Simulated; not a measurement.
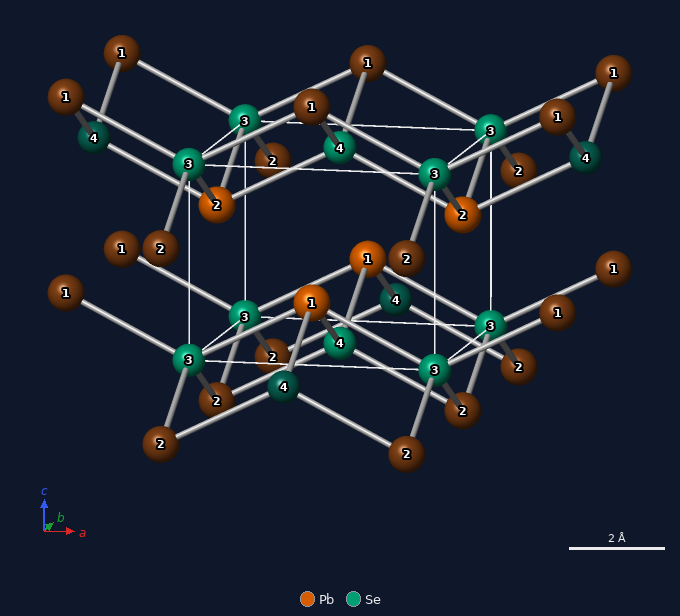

The structure (ball-and-stick view of the cell of the calculation, seen slightly off an axis; neighbours outside the cell are drawn fainter; atoms are numbered from 1 in the order of the input). Near neighbours in the crystal (not all of them lie inside the picture): Pb has 4 Se at 2.99 Å; Se has 4 Pb at 2.99 Å.

# Single-point calculation of PbSe

System: PbSe (P4/nmm, 4 atoms in the cell).
Method: DFT, PBE, plane waves, PAW, no spin polarisation.

The structure was built on a prototype by a generator; it need not be a known phase. Figures and captions count atoms from 1; the log counts them from 0 in places.

The input
```yaml
crystal:
  lattice:
    - [5.3494553078, 0.0, 0.0]
    - [0.0, 5.3494553078, 0.0]
    - [0.0, 0.0, 4.2212686564]
  atoms:
    - { symbol: Pb, position: [0.5, 0.0, 0.3182456201] }
    - { symbol: Pb, position: [0.0, 0.5, 0.6817543799] }
    - { symbol: Se, position: [0.0, 0.0, 0.0] }
    - { symbol: Se, position: [0.5, 0.5, 0.0] }
basis:
  ecutwfc: 420
  ecutrho_ratio: 4
kpoints:
  mp_grid: { grid: [2, 2, 3] }
hamiltonian:
  xc: pbe
scf:
  occupations: { method: gaussian, width: 0.05 }
output:
  forces: true
  stress: true
  write_density: true
  write_potential: true
  elf: true
  volumetric_format: npy
```

Run on 2 threads of Arm Neoverse V2, 24 GiB of memory available, shared host.

Launched with:
```bash
dft run input.yaml --threads 2 --pin off --max-ram 2662MiB --backend cpu --events-out ev --progress --plain --runs-dir out
```

Output
```
Engine: dft, aarch64-unknown-linux-gnu
Pseudopotentials: kind: paw
Pseudopotential: Pb, paw, valence charge 14, recommended cutoff 420 eV (normal), Pb.paw
Pseudopotential: Se, paw, valence charge 16, recommended cutoff 420 eV (normal), Se.paw
Functional definition: PBE
  parameter kappa = 0.804
  parameter beta = 0.06672455060314922
  exchange = pbe_x(kappa = kappa, mu = beta*pi^2/3)
  correlation = pbe_c(beta = beta)
Crystal: 4 atoms, lattice volume = 120.799 Å³
Basis set: ecut = 420 eV, 2359 PW (Γ), exchange–correlation on 72×72×60 points (8 copies of the dense FFT grid, shifted against one another)
Bands: 36, of which v1, the nominal top of the filled ones, is band 30 counted from 1 (29 counted from 0)
Symmetry: 16 space group operations
Space group: P4/nmm (ITA 129), of the structure as read, at distance tolerance 4.9e-5 Å
k-points: 6 of 12
Non-local potential: Pb, projectors of the file, l = 0: 2, l = 1: 2, l = 2: 2, l = 3: 2
Non-local potential: Se, projectors of the file, l = 0: 2, l = 1: 2, l = 2: 3, l = 3: 1
PAW form: soft (Blöchl's): semilocal exchange-correlation on the pseudo side does not see the compensation charge
PAW one-centre angular grid: Pb, 590 points (default); XC on 64 Gauss nodes
PAW one-centre angular grid: Se, 590 points (default); XC on 64 Gauss nodes
Initial density: superposition of atomic densities (neutral atoms: chi_scale 0, normalization atom), corrected by the library's trained network
Initial wavefunctions: pseudopotential atomic-orbital guess
Functional: x = pbe(κ = 0.804, μ = 0.2195149727645171), c = pbe(β = 0.06672455060314922)
SCF iter   1: F=—  HF=-34752.521230 eV  |F-HF|=—  |Δ(HF+E_count)|=         —  Δρ=1.62e-3  dr2=5.90e-3  ethr=1.77e-3  ⟨swp⟩=7.0  Hψ=890  notcnv=0
preconditioner: auto → Resta (q_TF=auto, 2.428 Å⁻¹)  ε∞=3.3  [insulator: Δε(μ)=0.850 eV  Ē_g=14.172 eV  σ=0.050 eV  W_gap=1.00  n_scr=30 (ndim 8)  ℏωp=21.4 eV  f_vac=0.000  D(μ)=0.00/eV (n_scr^D=0)  ε∞_Penn≈3.3]
SCF iter   2: F=—  HF=-34752.518906 eV  |F-HF|=—  |Δ(HF+E_count)|=   2.32e-3  Δρ=9.32e-4  dr2=1.41e-3  ethr=9.83e-6  ⟨swp⟩=2.2  Hψ=369  notcnv=0
SCF iter   3: F=—  HF=-34752.519359 eV  |F-HF|=—  |Δ(HF+E_count)|=   4.53e-4  Δρ=3.08e-4  dr2=1.62e-4  ethr=2.35e-6  ⟨swp⟩=2.8  Hψ=395  notcnv=0
SCF iter   4: F=—  HF=-34752.519416 eV  |F-HF|=—  |Δ(HF+E_count)|=   5.74e-5  Δρ=1.12e-4  dr2=1.64e-5  ethr=2.70e-7  ⟨swp⟩=2.0  Hψ=383  notcnv=0
SCF iter   5: F=—  HF=-34752.519368 eV  |F-HF|=—  |Δ(HF+E_count)|=   4.82e-5  Δρ=3.50e-5  dr2=1.60e-6  ethr=2.73e-8  ⟨swp⟩=2.0  Hψ=322  notcnv=0
SCF iter   6: F=—  HF=-34752.519368 eV  |F-HF|=—  |Δ(HF+E_count)|=   2.85e-7  Δρ=1.33e-5  dr2=1.36e-7  ethr=2.67e-9  ⟨swp⟩=2.0  Hψ=384  notcnv=0
SCF iter   7: F=-34752.519369 eV  HF=-34752.519369 eV  |F-HF|=7.16e-9  |Δ(HF+E_count)|=   2.78e-7  Δρ=2.01e-6  dr2=4.04e-9  ethr=1.67e-10  ⟨swp⟩=12.0  Hψ=1413  notcnv=0
SCF 1 converged in 7 iterations: F = -34752.519369 eV  dr2 = 4.04e-9
  greatest PAW one-centre occupation: 1.000 electrons in one spin orbital (limit 2), on the Se atom at site 3 (counted from 0), in its partial waves of l = 2
```

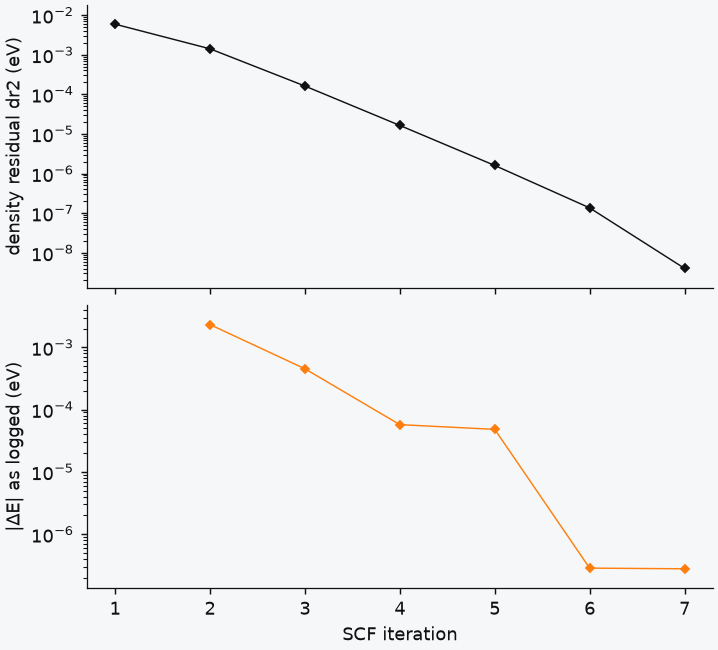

Convergence of the self-consistent field: density residual dr2 and size of the energy change against the SCF iteration. The residual falls at every step.

```
SCF converged after 7 iterations
Free energy (F): -34752.519369 eV
Harris-Foulkes:  -34752.519369 eV  (|F-HF|=7.16e-9)
Internal energy: -34752.519369 eV  (E = F + TS)
E sigma→0 (E₀):  -34752.519369 eV
Fermi energy:    8.349611 eV
--- Per-component energies (eV) ---
  E_band       = -886.724589
  E_kinetic    = 810.998192
  E_local      = -7265.237653  (includes V_loc(G=0)·N_el)
  E_nonlocal   = -492.071188
  E_hartree    = 3373.130555
  E_xc         = -649.902353
  E_vxc        = -460.816182  (∫ρ·V_xc dr)
  E_paw        = -24630.460280  (= ΣΔE_a)
  E_vpaw       = -225.858518  (= ΣTr[D̂ρ^β])
  E_aug_tail   = -0.001138  (compensation charges beyond the density's cutoff)
  E_ewald      = -5898.975504
  E_smearing   = -0.000000  (= −TS)
  E_closure    = -0.000000  (closes the sum)
  Σ components = -34752.519369   (vs F -34752.519369, Δ=0.00e0)
--- Forces (eV/Å), atoms counted from 1 ---
  atom   1  Pb     0.00000000     0.00000000    -0.24731699
  atom   2  Pb     0.00000000     0.00000000     0.24731699
  atom   3  Se     0.00000000     0.00000000    -0.00000000
  atom   4  Se     0.00000000     0.00000000     0.00000000
  max |Σ_I F_I| component: 8.33e-17 eV/Å
--- Stress (GPa, compression-positive) ---
       -0.035202       0.000000       0.000000
        0.000000      -0.035202       0.000000
        0.000000       0.000000       0.654222
  P = ⅓ Tr σ = 0.1946 GPa (1.946 kbar)
--- Band table (eV; the first three rows and the last of 6) ---
  k-point 0: bands = ["-38.6832", "-38.6829", "-38.6821", "-38.6811", "-38.6769", "-38.6769", "-38.6768", "-38.6768", "-38.6743", "-38.6739", "-8.7113", "-8.6783", "-8.6706", "-8.6577", "-8.6564", "-8.6564", "-8.6325", "-8.6325", "-8.6141", "-8.5866", "-4.9679", "-3.3149", "0.5929", "1.4265", "4.0286", "4.0286", "6.6569", "6.6569", "6.9245", "7.6849", "9.9823", "11.8859", "12.4918", "12.4918", "12.9668", "12.9668"]
  k-point 1: bands = ["-38.6832", "-38.6829", "-38.6821", "-38.6811", "-38.6769", "-38.6769", "-38.6768", "-38.6768", "-38.6742", "-38.6739", "-8.6824", "-8.6626", "-8.6626", "-8.6496", "-8.6496", "-8.6490", "-8.6471", "-8.6432", "-8.6321", "-8.5934", "-4.6485", "-3.2470", "-0.1326", "1.8489", "4.6334", "4.6334", "6.6276", "6.6975", "6.8497", "6.8497", "8.8497", "9.6608", "9.6608", "9.8064", "13.1021", "13.1021"]
  k-point 2: bands = ["-38.6831", "-38.6831", "-38.6816", "-38.6816", "-38.6768", "-38.6768", "-38.6768", "-38.6768", "-38.6741", "-38.6741", "-8.6760", "-8.6760", "-8.6593", "-8.6593", "-8.6500", "-8.6500", "-8.6373", "-8.6373", "-8.6182", "-8.6182", "-4.1548", "-4.1548", "0.3690", "0.3690", "5.1010", "5.1010", "6.6878", "6.6878", "7.5332", "7.5332", "9.8881", "9.8881", "12.5327", "12.5327", "12.7302", "12.7302"]
  k-point 5: bands = ["-38.6831", "-38.6831", "-38.6816", "-38.6816", "-38.6769", "-38.6769", "-38.6768", "-38.6768", "-38.6740", "-38.6740", "-8.6909", "-8.6909", "-8.6475", "-8.6475", "-8.6429", "-8.6429", "-8.6283", "-8.6283", "-8.6206", "-8.6206", "-3.7411", "-3.7411", "-0.1176", "-0.1176", "4.9232", "4.9232", "5.3653", "5.3653", "7.9385", "7.9385", "10.9930", "10.9930", "11.9179", "11.9179", "12.4504", "12.4504"]
```

Results in brief

| quantity | value |
| --- | --- |
| outcome | converged |
| space group (tolerance 0.01 Å) | P4/nmm (129) |
| electrons treated | 60 |
| free energy | −34752.5194 eV |
| Fermi energy | 8.350 eV |
| gap on the k-point mesh | 0.82 eV |
| pressure | 0.19 GPa |
| largest force (length of the vector) | 0.247 eV/Å |
| wall time | 1.4 s (CPU time 2.6 s) |
| peak memory | 0.36 GiB |

Notes

Settings chosen away from the usual ones: kpoints.mp_grid.grid = [2, 2, 3], magnetization = null. These settings are looser than, or depart from, a standard set-up, so the numbers are not reference values for this system. Spin–orbit coupling is left out, which matters for Pb.
